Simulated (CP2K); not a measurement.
# SbH2I (SMILES [SbH2][I]): a chain of runs

We compute a geometry optimisation (GFN2-xTB), then the harmonic vibrations of SbH2I. 

The results are computed with CP2K 2026.2.

4 further runs of the same task are left out: 3 that didn't finish, 1 set aside as unsound or not needed.

## Step 1: Starting point

The species is SbH2I (4 atoms), meant as a singlet with charge 0. SMILES: `[SbH2][I]`. The shape comes from GFN2-xTB, which is rough for such elements, and wasn't checked as a minimum. The run starts from this shape.

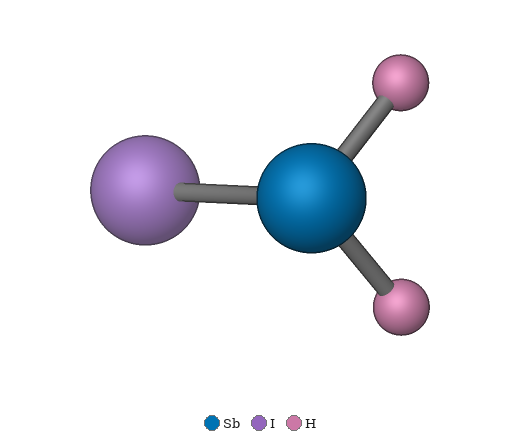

The structure, seen from a chosen angle (antimony blue, iodine purple, hydrogen pink).

## Step 2: A geometry optimisation at GFN2-xTB (run 1)

File molecule.xyz:

```xyz
4

Sb    -0.559720     0.204250     0.681690
I      2.091990     0.272240     0.204150
H     -0.871030     0.863760    -0.857360
H     -0.661230    -1.340250    -0.028490
```

File calc.inp:

```
&GLOBAL
   PROJECT calc
   RUN_TYPE GEO_OPT
   PRINT_LEVEL LOW
&END GLOBAL

&FORCE_EVAL
   METHOD QS
   &DFT
      CHARGE 0
      MULTIPLICITY 1
      &QS
         METHOD XTB
         EPS_DEFAULT 1.0E-10
         &XTB
            GFN_TYPE TBLITE
            &TBLITE
               METHOD GFN2
            &END TBLITE
            CHECK_ATOMIC_CHARGES F
         &END XTB
      &END QS
      &POISSON
         PERIODIC NONE
         POISSON_SOLVER ANALYTIC
      &END POISSON
      &SCF
         SCF_GUESS ATOMIC
         EPS_SCF 1.0E-07
         MAX_SCF 150
         ADDED_MOS 2
         &DIAGONALIZATION
            ALGORITHM STANDARD
         &END DIAGONALIZATION
         &MIXING
            METHOD DIRECT_P_MIXING
            ALPHA 0.4
         &END MIXING
         &SMEAR ON
            METHOD FERMI_DIRAC
            ELECTRONIC_TEMPERATURE [K] 300
         &END SMEAR
      &END SCF
      &PRINT
         &MOMENTS
            PERIODIC F
            REFERENCE COM
            MAX_MOMENT 1
         &END MOMENTS
         &MULLIKEN OFF
         &END MULLIKEN
         &HIRSHFELD OFF
         &END HIRSHFELD
      &END PRINT
   &END DFT
   &SUBSYS
      &CELL
         ABC [angstrom] 11 10.2 9.5
         PERIODIC NONE
      &END CELL
      &TOPOLOGY
         COORD_FILE_NAME molecule.xyz
         COORD_FILE_FORMAT XYZ
         &CENTER_COORDINATES
         &END CENTER_COORDINATES
      &END TOPOLOGY
   &END SUBSYS
&END FORCE_EVAL

&MOTION
   &GEO_OPT
      OPTIMIZER BFGS
      MAX_ITER 100
      MAX_FORCE 1.0E-04
      RMS_FORCE 6.7E-05
   &END GEO_OPT
   &PRINT
      &TRAJECTORY
         &EACH
            GEO_OPT 1
         &END EACH
      &END TRAJECTORY
      &FORCES ON
         &EACH
            GEO_OPT 1
         &END EACH
      &END FORCES
      &RESTART OFF
      &END RESTART
      &RESTART_HISTORY OFF
      &END RESTART_HISTORY
   &END PRINT
&END MOTION
```

Run with:

```console
$ OMP_NUM_THREADS=1 cp2k.psmp -i calc.inp -o calc.out
```

Log:

```text
CP2K| version string:                                       CP2K version 2026.2
[...]
 GLOBAL| Method name                                                        CP2K
[...]
 GLOBAL| Run type                                                        GEO_OPT
[...]
                             - Atoms:                                          4
[...]
                             - Spherical basis functions:                     20
[...]
 Number of electrons:                                                         14
[...]
  *** SCF run converged in    26 steps ***
[...]
 ENERGY| Total FORCE_EVAL ( QS ) energy [hartree]             -7.089665139848602
[...]
 OPT| Step number                                                              0
[...]
 OPT| Total energy [hartree]                                       -7.0896651398
[...]
 OPT| Step number                                                              1
[...]
 OPT| Total energy [hartree]                                       -7.0896652320
[...]
 OPT| Step number                                                              2
[...]
 OPT| Total energy [hartree]                                       -7.0896654263
[...]
 ***                    GEOMETRY OPTIMIZATION COMPLETED                      ***
[...]
  *** SCF run converged in     1 steps ***
[...]
  Fermi energy:                                                -0.29045387417048
[...]
 TB_DIPOLE| Moment [Debye]         -1.51671806       0.38996422       1.41630539
 TB_DIPOLE| Derivative [a.u.]       0.00000000       0.00000000       0.00000000
 ENERGY| Total FORCE_EVAL ( QS ) energy [hartree]             -7.089665426300508
[...]
```

Wall time 0.37 s (1 thread of Arm Neoverse V1, shared host).

The path in brief:

```
step  energy from the first frame kept (eV)  largest force (eV/Å)
   1                                 0.0000                0.0105
   2                                 0.0000                0.0029
   3                                 0.0000                0.0029
```

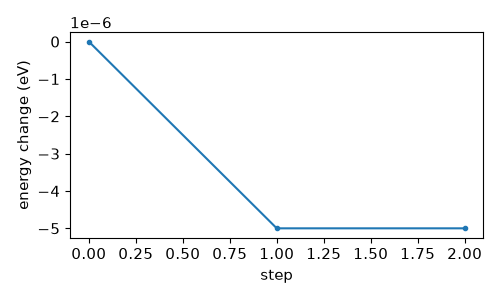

Energy along the run.

## Step 3: The harmonic vibrations at GFN2-xTB (run 2)

File cp2k_ase.py:

```python
import numpy as np
from ase import Atoms
from ase.calculators.cp2k import CP2K
from ase.vibrations import Vibrations
from ase.thermochemistry import IdealGasThermo

atoms = Atoms(['Sb', 'I', 'H', 'H'],
              positions=[(4.330177, 5.542041, 5.518977),
                         (6.981436, 5.610929, 5.042019),
                         (4.018802, 6.202125, 3.980689),
                         (4.227675, 3.997885, 4.809644)])
atoms.set_cell([11.0, 10.2, 9.5])
atoms.center()
template = """
&FORCE_EVAL
  METHOD QUICKSTEP
  &DFT
    &QS
      METHOD XTB
      EPS_DEFAULT 1.0E-10
      &XTB
        GFN_TYPE TBLITE
        &TBLITE
          METHOD GFN2
        &END TBLITE
        CHECK_ATOMIC_CHARGES F
      &END XTB
    &END QS
    &POISSON
      PERIODIC NONE
      POISSON_SOLVER ANALYTIC
    &END POISSON
    &SCF
      SCF_GUESS ATOMIC
      EPS_SCF 1.0E-08
      MAX_SCF 150
      ADDED_MOS 2
      &DIAGONALIZATION
        ALGORITHM STANDARD
      &END DIAGONALIZATION
      &MIXING
        METHOD DIRECT_P_MIXING
        ALPHA 0.4
      &END MIXING
      &SMEAR ON
        METHOD FERMI_DIRAC
        ELECTRONIC_TEMPERATURE [K] 300
      &END SMEAR
    &END SCF
    &PRINT
      &MOMENTS
        PERIODIC F
        REFERENCE COM
        MAX_MOMENT 1
      &END MOMENTS
      &MULLIKEN OFF
      &END MULLIKEN
      &HIRSHFELD OFF
      &END HIRSHFELD
    &END PRINT
  &END DFT
  &SUBSYS
  &END SUBSYS
&END FORCE_EVAL
"""
calc = CP2K(command="cp2k.psmp -s", label="molecule", inp=template, basis_set=None, basis_set_file=None, potential_file=None, pseudo_potential=None, xc=None, cutoff=None, max_scf=None, charge=None, uks=False,
            force_eval_method=None, print_level="LOW", poisson_solver=None, stress_tensor=False)
atoms.calc = calc
energy = atoms.get_potential_energy()
print(f"energy {energy:.6f} eV")
vib = Vibrations(atoms, delta=0.01)
vib.run()
vib.summary()
modes = vib.get_energies()[-6:]
thermo = IdealGasThermo(vib_energies=modes, potentialenergy=energy, atoms=atoms, geometry="nonlinear", symmetrynumber=1, spin=0, ignore_imag_modes=True)
thermo.get_gibbs_energy(temperature=298.15, pressure=101325.0)
```

Run with:

```console
$ OMP_NUM_THREADS=1 python cp2k_ase.py
```

Log:

```text
energy -192.919607 eV
---------------------
  #    meV     cm^-1
---------------------
  0    2.2i     17.5i
  1    0.2i      1.4i
  2    0.0i      0.3i
  3    0.0       0.0
  4    0.0       0.0
  5    0.0       0.1
  6   28.5     229.8
  7   73.8     595.4
  8   75.0     604.9
  9  104.2     840.1
 10  192.5    1552.3
 11  201.2    1623.1
---------------------
Zero-point energy: 0.338 eV
Enthalpy components at T = 298.15 K:
===============================
Enthalpy components at T = 298.15 K:
===============================
E_pot               -192.920 eV
E_ZPE                  0.338 eV
Cv_trans (0->T)        0.039 eV
Cv_rot (0->T)          0.039 eV
Cv_vib (0->T)          0.025 eV
-------------------------------
U                   -192.480 eV
===============================
(C_v -> C_p)           0.026 eV
-------------------------------
H                   -192.454 eV
===============================

Entropy components at T = 298.15 K and P = 101325.0 Pa:
=================================================
{"":15s}{"S":13s}     {"T*S:13s}
S_trans (1 bar)    0.0018423 eV/K        0.549 eV
S_rot              0.0011066 eV/K        0.330 eV
S_elec             0.0000000 eV/K        0.000 eV
S_vib              0.0001289 eV/K        0.038 eV
S (1 bar -> P)    -0.0000011 eV/K       -0.000 eV
-------------------------------------------------
S                  0.0030766 eV/K        0.917 eV
=================================================

Free energy components at T = 298.15 K and P = 101325.0 Pa:
=======================
    H       -192.454 eV
 -T*S         -0.917 eV
-----------------------
    G       -193.372 eV
=======================
```

molecule.out (excerpt; [...] marks lines left out):

```text
CP2K| version string:                                       CP2K version 2026.2
[...]
 GLOBAL| Method name                                                        CP2K
[...]
 GLOBAL| Run type                                                   ENERGY_FORCE
[...]
  *** SCF run converged in    14 steps ***
[...]
```

Wall time 2.1 s (1 thread of Arm Neoverse V1, shared host).

## Step 4: Results

```
                                                                  quantity             value
                                  run 1, GFN2-xTB: total energy at the end       -7.08967 Eh
                run 1, GFN2-xTB: dipole moment (from atomic charges alone)            2.11 D
                                             run 2, GFN2-xTB: total energy       -7.08966 Eh
                               run 2, GFN2-xTB: lowest harmonic wavenumber          230 cm⁻¹
                              run 2, GFN2-xTB: highest harmonic wavenumber         1623 cm⁻¹
                                        run 2, GFN2-xTB: zero-point energy       32.6 kJ/mol
run 2, GFN2-xTB: ideal-gas entropy at 298.15 K (symmetry number 1 as used)  70.9 cal/(mol K)
```

**Reading.** The dipole (run 1, GFN2-xTB) comes from point charges on the atoms alone, without atomic dipoles, so it is partial. The optimisation (run 1, GFN2-xTB) took 2 steps and changed the energy by -0.000 eV. All 6 modes (run 2, GFN2-xTB) are real, so the shape is a minimum at this level.
